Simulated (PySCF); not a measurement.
C7H7O2PRu (RuCp(CO)2(PH2))

```xyz
18

Ru    0.1170    0.1709   -0.4146
C     0.6291   -0.7300    1.5887
C    -0.7783   -0.8415    1.4169
C    -1.3236    0.4651    1.3043
C    -0.2415    1.4003    1.4333
C     0.9586    0.6668    1.6139
H     1.3249   -1.5570    1.7183
H    -1.3406   -1.7709    1.3373
H    -2.3756    0.7112    1.1740
H    -0.3293    2.4856    1.4133
H     1.9520    1.0891    1.7556
C     1.6546   -0.1361   -1.3987
O     2.6168   -0.3317   -1.9922
C    -0.4795    1.3758   -1.6916
O    -0.8533    2.1395   -2.4621
P    -0.9231   -1.5841   -1.7177
H    -0.8510   -1.0731   -3.0534
H     0.1865   -2.4629   -1.9476
```

Geometry: PBE0-D3(BJ)/def2-SVP; core potentials replace the inner electrons of Ru.

Computed with PBE0/def2-SVPD, SCF density, gas phase, scalar-relativistic core potentials on the heavy atoms in PySCF.

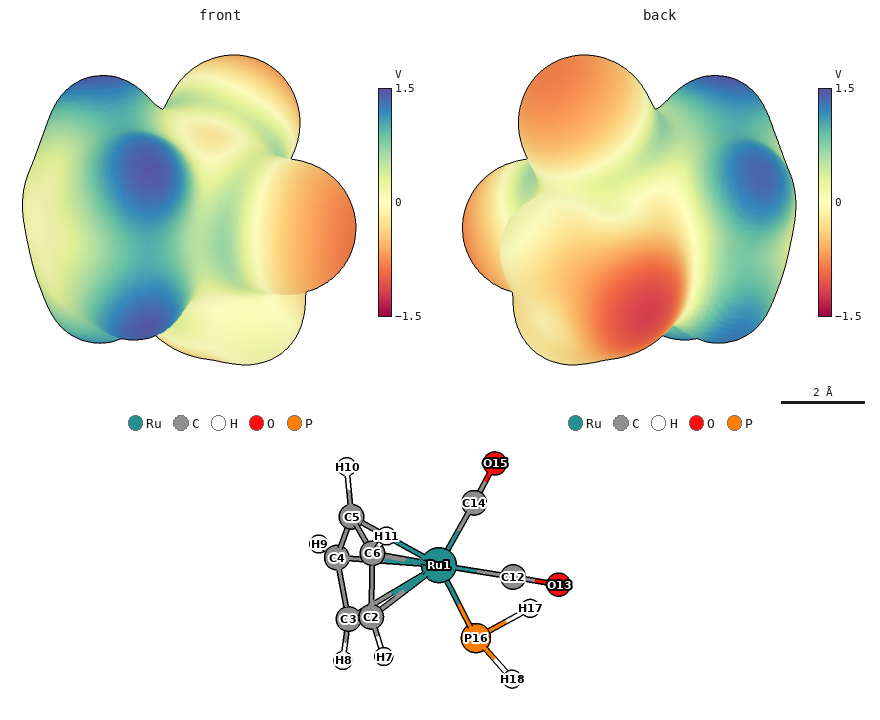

Figure 1. The electrostatic potential painted on the density surface at 0.002 e/bohr³, seen from the front and from behind; the colour scale runs from red (negative) to blue (positive). The bare structure is drawn below in the same view.

Which sites attract a positive test charge, and which a negative one?

Answer. A positive charge is drawn to the negative regions and a negative charge to the positive ones. The most negative region (about −1.1 V, or −25 kcal/mol for a unit charge) lies over P16, the most positive (about +1.4 V, or +32 kcal/mol for a unit charge) over H7, H10 and H11.

How polar is the molecule by this calculation?

Answer. Its dipole moment is 3.98 D.

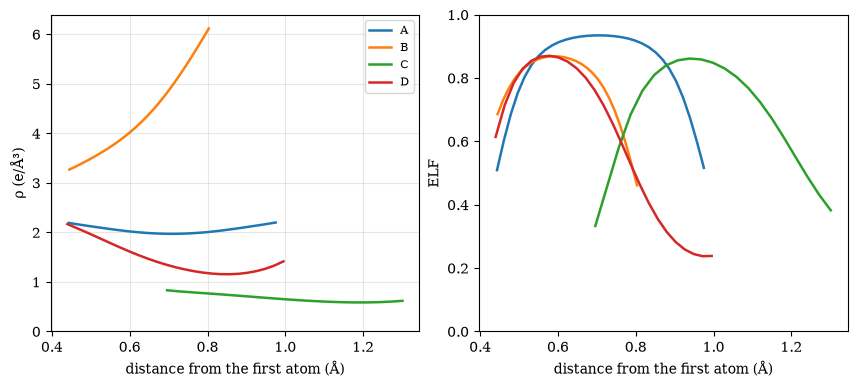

Figure 2. Electron density and electron localisation function along straight lines between neighbouring atoms. The curves leave out the atomic cores.

Which curve belongs to which contact (C–C, C–O, C–Ru and P–Ru)? The first atom named is at distance zero.

Answer. Curve A: C–C (1.42 Å): ρ at the midpoint is about 2 e/Å³; the ELF peaks at about 0.95 between the atoms; localised, covalent bonding. Curve B: C–O (1.15 Å): ρ is about 3.9 e/Å³ halfway; the ELF peaks at about 0.85 between the atoms; a short, multiple covalent bond. Curve C: P–Ru (2.42 Å): ρ is about 0.59 e/Å³ halfway; the ELF peaks at about 0.85 in the valence shell of P, 0.9 Å from its nucleus, and is about 0.55 at the midpoint. Curve D: C–Ru (1.85 Å): ρ is about 1.2 e/Å³ halfway; the ELF peaks at about 0.85 in the valence shell of C, 0.6 Å from its nucleus, and is about 0.25 at the midpoint.

Run time: the TDDFT PBE0/def2-SVPD run behind this (18 atoms in its input) needed 6.7 min of wall time on one thread of Intel Xeon at 2.5 GHz, with a peak memory of 1.5 GiB. The host was shared with other jobs, which can slow a run.
